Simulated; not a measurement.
```
atom    x (Å)    y (Å)    z (Å)
   C   0.7177  -0.3123   0.3011
   C   0.4374  -0.1667   1.8157
  Al  -0.8123  -0.8682  -0.8131
   I  -0.4427  -1.1011  -3.2934
   H  -2.2753  -1.1875  -0.2757
   H   0.0883  -1.1194   2.2654
   H   1.1041   0.6415  -0.1247
   H  -0.3472   0.5912   2.0201
   H   1.3440   0.1446   2.3765
   H   1.5372  -1.0442   0.1182
```

Geometry: BLYP-D3(BJ)/def2-SVP; core potentials replace the inner electrons of I.

Level of theory: isolated molecule in a Gaussian basis; Kohn-Sham density functional theory, functional PBE0.

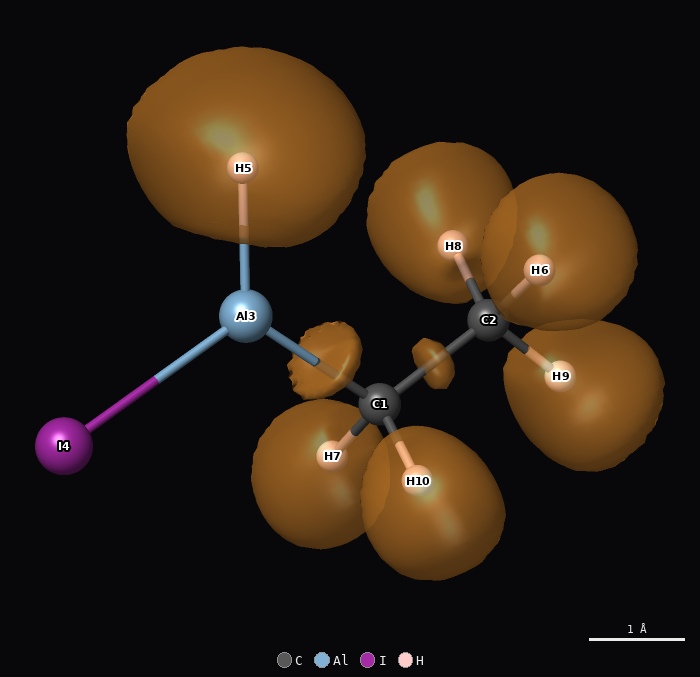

C2H6AlI (SMILES C[CH2][AlH][I]). Isosurface of the ELF at 0.9 (orange), seen at a tilt. Only the valence region is drawn (cores and ρ < 0.01 e/Å³ removed).

**Identify the bonds, lone pairs and shells in this picture.**

At this value the surface marks out one region between bonded Al–C atoms (shared pairs), one region between bonded C–C atoms (shared pairs) and six regions around hydrogen nuclei. Profiles from the grid: C–C (1.55 Å): the ELF peaks at about 0.95 between the atoms, as expected for a shared electron pair. C–Al (1.97 Å): the ELF peaks at about 0.95 between the atoms; a polar covalent bond.

Run time: the run behind this (10 atoms in its input) took 9.6 s on 2 threads of Arm Neoverse V1. Command: `dft run input.yaml --threads 2 --pin off --max-ram 4350MiB --events-out events.jsonl --progress --plain --runs-dir runs`. The host was shared with other jobs. The program was a development build.
